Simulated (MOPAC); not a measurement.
# KCl (SMILES [Cl][K]): PM6-D3H4

Aim: the vertical ionisation energy of KCl at PM6-D3H4, from 2 runs. 

The calculation is run with MOPAC 23.2.5.

3 further runs of the same task are left out: 3 set aside as unsound or not needed.

**1. Starting point**

KCl has 2 atoms, charge 0, and is taken as a singlet. SMILES: `[Cl][K]`. The shape was relaxed beforehand at PM6-D3H4.

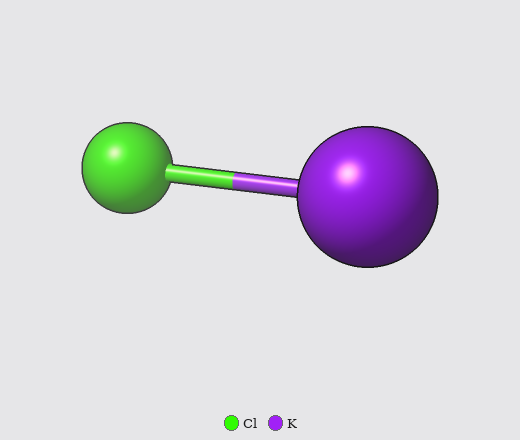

The structure, seen from a chosen angle (chlorine green, potassium purple).

**2. The harmonic vibrations at PM6-D3H4**

Contents of input.mop:

```
PM6-D3H4 FORCE THERMO(298,398,100) THREADS=1 AUX(PRECISION=6)
ClK

Cl     1.167883 +1    -0.419749 +1     0.593092 +1
K     -1.155254 +1     0.427188 +1    -0.609444 +1
```

The run is started by

```sh
$ mopac input.mop
```

input.out (excerpt; [...] marks lines left out):

```text
MOPAC v23.2.5
PM6-D3H4 CALCULATION RESULTS
[...]
           Empirical Formula: Cl K  =     2 atoms
      MOLECULAR POINT GROUP   :   C*v
[...]
 DIPOLE           X         Y         Z       TOTAL
 POINT-CHG.    10.534     0.000     0.000    10.534
 HYBRID        -0.010    -0.000     0.000     0.010
 SUM           10.524    -0.000     0.000    10.524
          GRADIENT NORM =   0.00049
[...]
          ZERO POINT ENERGY       0.374 KCAL/MOL
[...]
 FREQUENCY           261.66         Cl1 -- K 2        +100.0% (100.0%)    100.0%
[...]
   TEMP. (K)   PARTITION FUNCTION   H.O.F.    ENTHALPY  HEAT CAPACITY ENTROPY
                                   KCAL/MOL   CAL/MOLE    CAL/K/MOL  CAL/K/MOL
 298.00  VIB.     0.1394D+01                   294.8703     1.7427     1.6498
         ROT.     0.1727D+04                   592.1869     1.9872    16.8003
         INT.     0.2408D+04                   887.0572     3.7299    18.4501
         TRA.     0.6223D+27                  1480.4672     4.9680    38.8404
         TOT.                      -53.347    2367.5244     8.6980    57.2904
 298.00  VIB.     0.1394D+01                   294.8703     1.7427     1.6498
         ROT.     0.1727D+04                   592.1869     1.9872    16.8003
[...]
           FORCE CONSTANT IN CARTESIAN COORDINATES (Millidynes/A)
    ATOM   CHEMICAL       X               Y               Z
   NUMBER   SYMBOL  FORCE CONSTANT  FORCE CONSTANT  FORCE CONSTANT
      1      Cl        0.750010        0.000300        0.000300
      2       K        0.750010        0.000300        0.000300
[...]
 * JOB ENDED NORMALLY *
[...]
```

Run time: 0.06 s. Hardware: 1 thread of Arm Neoverse N1, shared host.

**3. The doublet cation: the energy at PM6-D3H4**

Contents of calc.mop:

```
PM6-D3H4 1SCF CHARGE=1 DISP AUX(PRECISION=6) THREADS=1
PM6-D3H4 energy

Cl 1.167883 1 -0.419749 1 0.593092 1
K -1.155254 1 0.427188 1 -0.609444 1
```

The run is started by

```sh
$ mopac calc.mop
```

calc.out (excerpt; [...] marks lines left out):

```text
MOPAC v23.2.5
PM6-D3H4 CALCULATION RESULTS
[...]
           Empirical Formula: Cl K  =     2 atoms
      MOLECULAR POINT GROUP   :   C*v
[...]
     SCF FIELD WAS ACHIEVED
[...]
                              SUM =        133.79183 KCAL/MOL = FINAL HEAT OF FORMATION
          TOTAL ENERGY            =       -253.09468 EV
          ELECTRONIC ENERGY       =       -279.44556 EV
          CORE-CORE REPULSION     =         26.35088 EV
          COSMO AREA              =        143.40 SQUARE ANGSTROMS
          COSMO VOLUME            =        155.95 CUBIC ANGSTROMS
          IONIZATION POTENTIAL    =         15.309196 EV
          ALPHA SOMO LUMO (EV)    =        -16.022 -3.683
          BETA  SOMO LUMO (EV)    =        -15.309 -7.949
          NO. OF ALPHA ELECTRONS  =          4
          NO. OF BETA  ELECTRONS  =          3
          MOLECULAR WEIGHT        =         74.5513         POINT GROUP:  C*v
[...]
                             CARTESIAN COORDINATES
   1   Cl        1.167883000    -0.419749000     0.593092000
   2    K       -1.155254000     0.427188000    -0.609444000
           Empirical Formula: Cl K  =     2 atoms
      MOLECULAR POINT GROUP   :   C*v
[...]
              NET ATOMIC CHARGES AND DIPOLE CONTRIBUTIONS
  ATOM NO.   TYPE          CHARGE      No. of ELECS.   s-Pop       p-Pop       d-Pop
    1         Cl           0.086856        6.9131     1.99852     4.91453     0.00009
    2          K           0.913144        0.0869     0.00017     0.08668
 DIPOLE           X         Y         Z       TOTAL
 POINT-CHG.    -4.337     1.581    -2.245     5.133
 HYBRID         0.030    -0.011     0.016     0.036
 SUM           -4.307     1.570    -2.229     5.098
[...]
                    (S**2)  =    0.750318
[...]
 * JOB ENDED NORMALLY *
[...]
```

It took 0.04 s on 1 thread of Arm Neoverse N1, shared host.

**4. What came out**

Level: PM6-D3H4.

| quantity | value |
| --- | --- |
| run 2, PM6-D3H4: heat of formation | -53.3 kcal/mol |
| run 2, PM6-D3H4: harmonic wavenumber | 262 cm⁻¹ |
| run 2, PM6-D3H4: zero-point energy | 1.6 kJ/mol |
| doublet cation: total energy | -9.30106 Eh |
| doublet cation: HOMO energy (over α and β) | -15.31 eV |
| doublet cation: LUMO energy (over α and β) | -7.95 eV |
| doublet cation: dispersion energy | 0.00 kJ/mol |
| doublet cation: heat of formation | 133.8 kcal/mol |
| doublet cation: ⟨S²⟩ | 0.750 |
| vertical ionisation energy (to the doublet cation) | 8.115 eV |

**Reading.** Removing an electron at fixed nuclei costs 8.12 eV (783 kJ/mol). The one mode (run 2, PM6-D3H4) is real, so the shape is a minimum at this level.
